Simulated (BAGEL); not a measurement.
# RI-MP2/def2-SVPD (density fitting with qzvpp-jkfit) run of GeHBrO (SMILES [OH][Ge][Br])

Aim: the energy change on altering one bond length of GeHBrO at RI-MP2/def2-SVPD (density fitting with qzvpp-jkfit), from 2 runs. 

Program for the calculation: BAGEL 1.2.2.

5 further runs of the same task are left out: 2 that didn't finish, 3 set aside as unsound or not needed.

**1. The molecule**

GeHBrO has 4 atoms, charge 0, and is taken as a singlet. As SMILES, `[OH][Ge][Br]`. The coordinates come from a PBE0-D4/def2-TZVP relaxation.

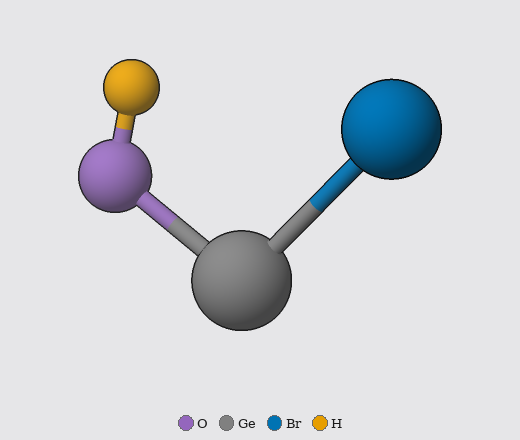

Viewed from a chosen angle; oxygen purple, germanium grey, bromine blue, hydrogen amber.

**2. The energy at RI-MP2/def2-SVPD (density fitting with qzvpp-jkfit)**

job.json

```json
{ "bagel": [

{
  "title": "molecule",
  "basis": "def2-svpd.json",
  "df_basis": "qzvpp-jkfit",
  "angstrom": true,
  "geometry": [
    { "atom": "O", "xyz": [   -0.884800,    0.569300,   -0.516300 ] },
    { "atom": "Ge", "xyz": [   -0.674200,   -0.628600,    0.771400 ] },
    { "atom": "Br", "xyz": [    1.688500,   -0.856600,    0.675300 ] },
    { "atom": "H", "xyz": [   -0.074000,    0.855700,   -0.950600 ] }
  ]
},
{ "title": "hf" },
{ "title": "mp2", "ncore": 19 }

]}
```

The basis set def2-SVPD is read from a file made from the Basis Set Exchange's data (not shown).

Started as:

```
$ BAGEL_NUM_THREADS=1 BAGEL job.json > job.out
```

Log:

```text
* using 1 threads per process

  ===============================================================
  ===============================================================

  *** Geometry ***

  { "atom" : "O", "xyz" : [     -1.672030,      1.075821,     -0.975666 ] },
  { "atom" : "Ge", "xyz" : [     -1.274053,     -1.187882,      1.457735 ] },
  { "atom" : "Br", "xyz" : [      3.190803,     -1.618739,      1.276132 ] },
  { "atom" : "H", "xyz" : [     -0.139840,      1.617039,     -1.796374 ] },

  Number of auxiliary basis functions:      627

  Since a DF basis is specified, we compute 2- and 3-index integrals:
    o Being stored without compression. Storage requirement is 0.061 GB

  Number of basis functions:      110
  Number of electrons      :       76

    * METHOD: MOLECULE                             0.36

  *** RHF ***

  === Nuclear Repulsion ===
   390.5268563829

      * DIIS with orbital gradients will be used.

  === RHF iteration (def2-svpd.json) ===
      0      -4722.40656174          0.01915907           0.17
      1      -4722.50796477          0.01823005           0.16
      2      -4722.66932626          0.00137305           0.16
      3      -4722.67166263          0.00060374           0.16
      4      -4722.67209455          0.00017558           0.16
      5      -4722.67215578          0.00006053           0.16
      6      -4722.67216443          0.00002312           0.16
      7      -4722.67216537          0.00000868           0.16
      8      -4722.67216544          0.00000424           0.17
      9      -4722.67216546          0.00000119           0.16
     10      -4722.67216546          0.00000031           0.16
     11      -4722.67216546          0.00000012           0.16
     12      -4722.67216546          0.00000005           0.17
     13      -4722.67216546          0.00000002           0.16
     14      -4722.67216546          0.00000001           0.16
    * SCF iteration converged.

    * Permanent dipole moment:
           (    0.368395,     0.011285,    -0.066586) a.u.

    * METHOD: HF                                   2.76

  *** RHF ***

  === Nuclear Repulsion ===
   390.5268563829

      * DIIS with orbital gradients will be used.

  === RHF iteration (def2-svpd.json) ===
      0      -4722.67216546          0.00000001           0.15
    * SCF iteration converged.

    * Permanent dipole moment:
           (    0.368396,     0.011285,    -0.066586) a.u.

  === DF-MP2 calculation ===

    * freezing 19 orbitals
    * 3-index integral transformation done
    * assembly done

      MP2 correlation energy:   -0.6501866689      0.08

      MP2 total energy:       -4723.3223521283

    * METHOD: MP2                                  0.39

  ===============================================================
```

Run time: 3.9 s. Hardware: 1 thread of Intel Xeon 6975P-C (Granite Rapids), shared host; peak memory 0.22 GiB.

**3. The distorted shape, same level**

mp2.json

```json
{ "bagel" : [

{
  "title" : "molecule",
  "basis" : "def2-svpd.json",
  "df_basis" : "qzvpp-jkfit",
  "angstrom" : "true",
  "geometry" : [
    { "atom" : "O", "xyz" : [   -2.774944,    0.751698,   -0.439421 ] },
    { "atom" : "Ge", "xyz" : [   -2.564344,   -0.446202,    0.848279 ] },
    { "atom" : "Br", "xyz" : [    1.688500,   -0.856600,    0.675300 ] },
    { "atom" : "H", "xyz" : [   -1.964144,    1.038098,   -0.873721 ] }
  ]
},
{
  "title" : "hf"
},
{
  "title" : "mp2",
  "ncore" : 19
}

]}
```

The basis set def2-SVPD is read from a file made from the Basis Set Exchange's data (not shown).

Started as:

```
$ BAGEL_NUM_THREADS=1 BAGEL mp2.json > mp2.out
```

Log:

```text
* using 1 threads per process

  ===============================================================
  ===============================================================

  *** Geometry ***

  { "atom" : "O", "xyz" : [     -5.243884,      1.420503,     -0.830385 ] },
  { "atom" : "Ge", "xyz" : [     -4.845908,     -0.843200,      1.603015 ] },
  { "atom" : "Br", "xyz" : [      3.190803,     -1.618739,      1.276132 ] },
  { "atom" : "H", "xyz" : [     -3.711694,      1.961721,     -1.651093 ] },

  Number of auxiliary basis functions:      627

  Since a DF basis is specified, we compute 2- and 3-index integrals:
    o Being stored without compression. Storage requirement is 0.061 GB

  Number of basis functions:      110
  Number of electrons      :       76

    * METHOD: MOLECULE                             0.33

  *** RHF ***

  === Nuclear Repulsion ===
   261.2945162060

      * DIIS with orbital gradients will be used.

  === RHF iteration (def2-svpd.json) ===
      0      -4722.25369300          0.01954787           0.17
      1      -4722.33702935          0.02088431           0.16
      2      -4722.55802759          0.00133401           0.16
      3      -4722.56023748          0.00058526           0.16
      4      -4722.56059527          0.00016580           0.16
      5      -4722.56065931          0.00005853           0.16
      6      -4722.56067115          0.00002086           0.16
      7      -4722.56067274          0.00000815           0.16
      8      -4722.56067299          0.00000406           0.16
      9      -4722.56067305          0.00000227           0.16
     10      -4722.56067307          0.00000081           0.16
     11      -4722.56067307          0.00000037           0.16
     12      -4722.56067307          0.00000020           0.16
     13      -4722.56067307          0.00000010           0.16
     14      -4722.56067307          0.00000004           0.16
     15      -4722.56067307          0.00000002           0.16
     16      -4722.56067307          0.00000001           0.16
     17      -4722.56067307          0.00000000           0.16
    * SCF iteration converged.

    * Permanent dipole moment:
           (    5.530657,    -0.585796,    -0.167661) a.u.

    * METHOD: HF                                   3.21

  *** RHF ***

  === Nuclear Repulsion ===
   261.2945162060

      * DIIS with orbital gradients will be used.

  === RHF iteration (def2-svpd.json) ===
      0      -4722.56067307          0.00000000           0.16
    * SCF iteration converged.

    * Permanent dipole moment:
           (    5.530657,    -0.585796,    -0.167661) a.u.

  === DF-MP2 calculation ===

    * freezing 19 orbitals
    * 3-index integral transformation done
    * assembly done

      MP2 correlation energy:   -0.6448900112      0.08

      MP2 total energy:       -4723.2055630818

    * METHOD: MP2                                  0.40

  ===============================================================
```

Wall time 4.2 s (1 thread of Intel Xeon 6975P-C (Granite Rapids), shared host); peak memory 0.22 GiB.

**4. Results**

At RI-MP2/def2-SVPD (density fitting with qzvpp-jkfit), 19 core orbitals frozen:

| quantity | value |
| --- | --- |
| first shape: total energy | -4723.32235 Eh |
| first shape: correlation energy (19 core orbitals frozen) | -650.2 mEh |
| distorted shape: total energy | -4723.20556 Eh |
| distorted shape: correlation energy (19 core orbitals frozen) | -644.9 mEh |
| energy change with the Ge2–Br3 bond stretched from 2.376 to 4.276 Å | 3.178 eV |

What this shows: One bond (distorted shape) is far stretched, which a spin-restricted single reference describes badly; perturbation theory on it can break down and give far too much correlation. With the Ge2–Br3 bond stretched from 2.376 to 4.276 Å the energy rises by 3.18 eV (307 kJ/mol). The first shape isn't relaxed at this level, so the change isn't measured from a minimum. A restricted reference can't describe the breaking bond well at this length.
